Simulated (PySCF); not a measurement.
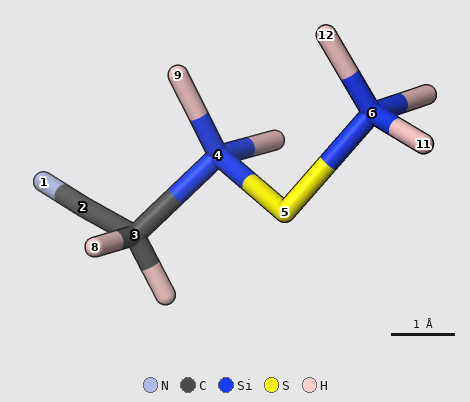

The structure as given in the input (stick view, seen at a tilt; atoms are numbered from 1 in the order of the input). Bond lengths as drawn: C–C 1.45 Å, C–H 1.10 Å, C–N 1.16 Å, C–Si 1.90 Å, H–Si 1.49 Å and S–Si 2.15 to 2.16 Å.

# Core-level calculation, with input and output: C2H7NSSi2

The run: core-level calculation of C2H7NSSi2, SMILES N#CC[SiH2]S[SiH3]. Method and program: delta-SCF UKS SCAN, def2-TZVP on the ionised atom, pcseg-1 elsewhere, spin-free X2C (PySCF 2.14.0).

Figures and captions count atoms from 1; the log counts them from 0 in places.

The input
```
{"job": {"kind": "xps", "basis": "def2-TZVP"}, "charge": 0, "multiplicity": 1}
N      3.284838     0.804925     1.803667
C      2.468012     0.165523     1.288291
C      1.415401    -0.596351     0.649660
Si    -0.201583     0.395795     0.529538
S     -1.578585    -0.941778    -0.431527
Si    -3.296968     0.353010    -0.567721
H      1.222443    -1.521057     1.217612
H      1.726009    -0.890765    -0.366068
H      0.017990     1.626773    -0.281944
H     -0.665334     0.772126     1.895147
H     -4.358095    -0.453319    -1.230359
H     -2.978779     1.564428    -1.379491
H     -3.740958     0.782390     0.791102
```

The first line tells a small driver script what to run in PySCF; the rest is the geometry in Å.

Run on 1 CPU thread, shared host.

Launch command:
```bash
OMP_NUM_THREADS=1 python <driver script> task.json out
```

What the program printed
```
ground state, core basis on atom 0 (N), 148 functions
  cycle   1  E = -1114.36099781  |g| = 5.00e-01
  cycle   2  E = -1114.14141907  |g| = 1.07e+00
  cycle   3  E = -1114.41019775  |g| = 2.74e-01
  cycle   4  E = -1114.42790659  |g| = 4.62e-02
  cycle   5  E = -1114.42848668  |g| = 2.05e-02
  cycle   6  E = -1114.42862250  |g| = 4.29e-03
  cycle   7  E = -1114.42862883  |g| = 1.75e-03
  cycle   8  E = -1114.42863116  |g| = 4.70e-04
  E(ground) = -1114.50999736 Eh
hole in N 1s of atom 0
  cycle   1  E = -1098.84243881  |g| = 1.79e+00
  cycle   2  E = -1093.66935296  |g| = 2.55e+00
[... 118 cycles left out ...]
  cycle   2  E = -1105.80605576  |g| = 2.44e+00
  cycle   3  E = -1109.62923354  |g| = 1.12e+00
  cycle   4  E = -1110.40154749  |g| = 3.08e-01
  cycle   5  E = -1110.33979548  |g| = 4.63e-01
  cycle   6  E = -1110.44994854  |g| = 9.62e-02
  cycle   7  E = -1110.45492850  |g| = 2.04e-02
  cycle   8  E = -1110.45518623  |g| = 5.81e-03
  cycle   9  E = -1110.45520649  |g| = 1.66e-03
  cycle  10  E = -1110.45520772  |g| = 5.55e-04
  cycle  11  E = -1110.45520864  |g| = 1.56e-04
  E(ion) = -1110.50967510 Eh   <S^2> = 0.7524   hole on atom = 1.003   binding energy = 108.143 eV
  2p3/2 = 107.901 eV   2p1/2 = 108.513 eV
```

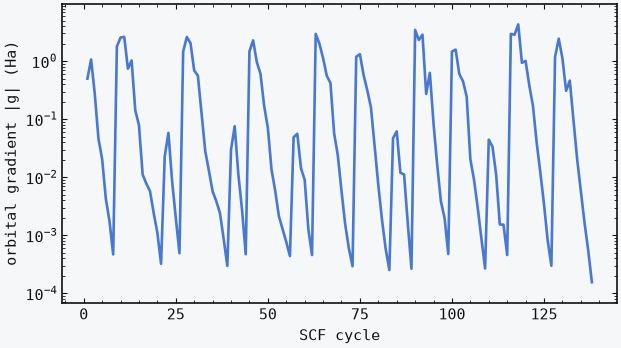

Convergence of the self-consistent field: orbital gradient |g| against the SCF cycle. All cycles printed in the log are drawn one after another.

Key numbers

- outcome: converged
- wall time: 85 s
- peak memory: 0.54 GiB

Hardware used: one thread of Arm Neoverse N1. The machine was shared with other jobs.
